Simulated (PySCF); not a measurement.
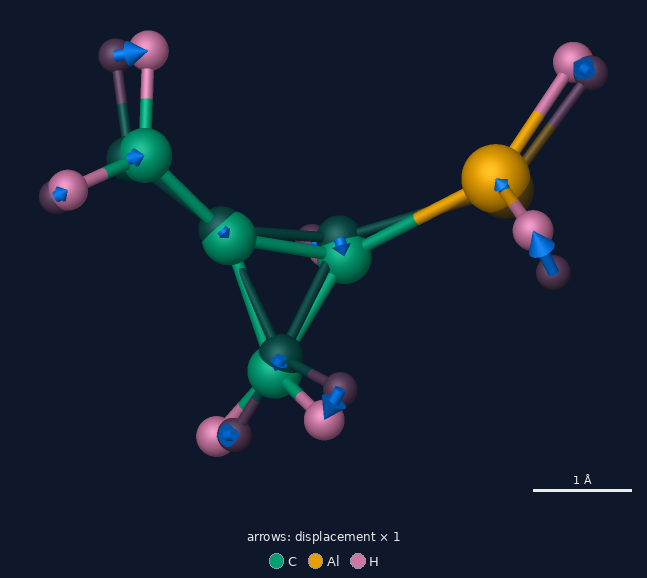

This is a relaxation of C₄H₇Al. The starting structure is drawn faded, the final one solid; blue arrows show the displacements, at their true length. The two geometries are superimposed by the best rigid fit.

Style: ball-and-stick. Shown face on.

The start comes from GFN2-xTB. Its atoms were then displaced at random by about 0.01 Å.

Theory: PBE0-D3(BJ)/def2-SVP geometry optimisation, gas phase (PySCF). 

Which element moves most?

Answer. Hydrogen: up to 0.56 Å, against 0.19 Å for carbon.

What did the optimiser do to the structure, and how much energy did it gain?

Answer. After 10 geometry steps the energy has fallen by 29.3 kJ/mol. The atom that moves furthest after the best rigid fit is an H atom (0.56 Å). By element the largest moves are H 0.56 Å, C 0.19 Å, Al 0.16 Å. Near-neighbour distances that change, for instance: Al–H 1.533 → 1.591 Å, C–C 1.278 → 1.327 Å, C–H 1.051 → 1.096 Å, C–C 1.576 → 1.543 Å. Bond angles that change, for instance: C–C–Al 108.8° → 118.8°, Al–C–H 129.0° → 121.4°, C–C–Al 116.5° → 109.4°.

Time and hardware: the PBE0-D3(BJ)/def2-SVP geometry optimisation behind this (12 atoms in its input) took 60 s (wall time) on one thread of Intel Xeon Platinum 8259CL, with a peak memory of 0.46 GiB. The host was shared with other jobs.
